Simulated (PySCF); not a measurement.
**C4H4ClFO2 (SMILES CO/C(F)=C/C(=O)Cl): density, localisation and related maps**

```xyz
12

C     2.2178   -0.1629   -0.6231
O     0.8306    0.0206   -0.8876
C    -0.0123   -0.0048    0.1211
F     0.5433   -0.2114    1.3126
C    -1.3417    0.1644   -0.0248
C    -2.2518    0.1312    1.0908
O    -2.0393   -0.0349    2.2486
Cl   -3.9250    0.3894    0.5348
H     2.7071   -0.1030   -1.5919
H     2.5962    0.6209    0.0367
H     2.4036   -1.1387   -0.1692
H    -1.7273    0.3286   -1.0152
```

Geometry: GFN2-xTB.

Method: PySCF 2.14.0, PBE0/pcSseg-1, SCF density, gas phase, non-relativistic.

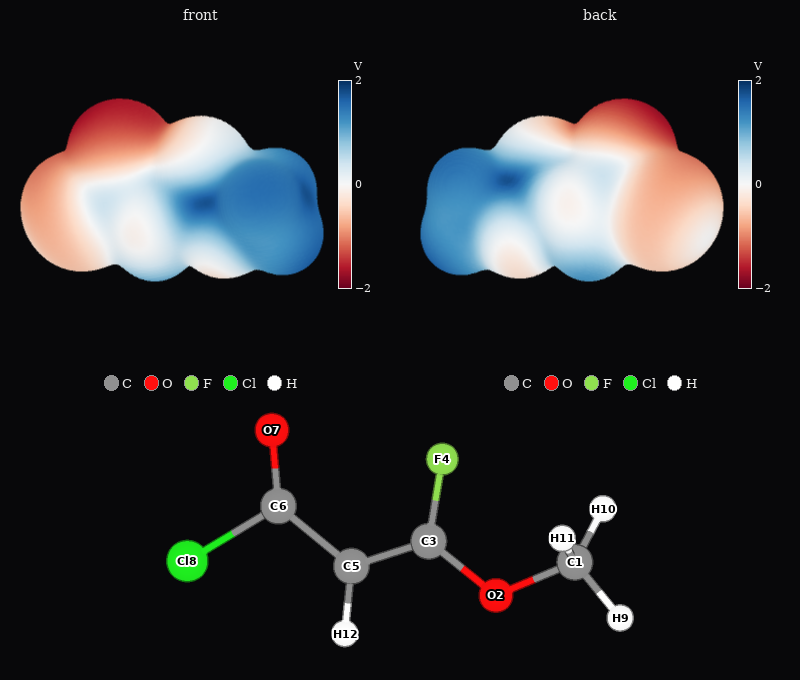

Figure 1. The electrostatic potential painted on the density surface at 0.002 e/bohr³, seen from the front and from behind; the colour scale runs from red (negative) to blue (positive). The bare structure is drawn below in the same view.

Question: Which sites attract a positive test charge, and which a negative one?

Answer: A positive charge is drawn to the negative regions and a negative charge to the positive ones. The most negative region (about −1.7 V) lies over O7, the most positive (about +1.7 V) over C1 and C3. O7 is a likely acceptor of a hydrogen bond.

Question: What dipole moment does the calculation give?

Answer: Its dipole moment is 6.09 D.

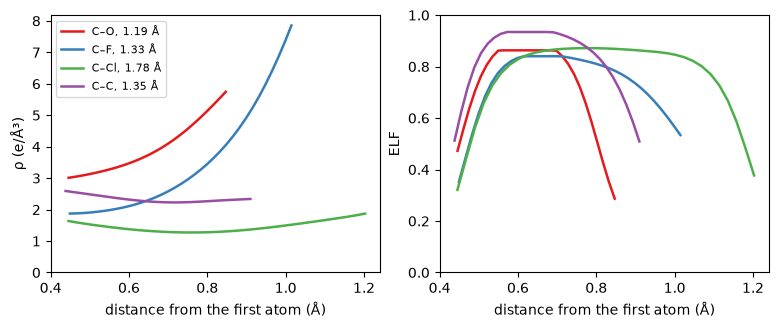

Figure 2. Total electron density and electron localisation function along straight lines between neighbouring atoms. The curves leave out the atomic cores.

Question: What can be read from the curves?

Answer: C–O (1.19 Å): ρ is about 3.4 e/Å³ halfway; the ELF peaks at about 0.85 between the atoms; a multiple bond.
C–F (1.33 Å): the density is about 2.4 e/Å³ at the midpoint; the ELF peaks at about 0.85 between the atoms (a shared but strongly polarised pair).
C–Cl (1.78 Å): ρ is about 1.3 e/Å³ halfway; the ELF peaks at about 0.85 between the atoms: a covalent bond.
C–C (1.35 Å): ρ at the midpoint is about 2.2 e/Å³; the ELF peaks at about 0.95 between the atoms (localised, covalent bonding).

The PBE0/pcSseg-1 NMR shielding run behind this (12 atoms in its input) needed 74 s (wall time) on one thread (processor not recorded).
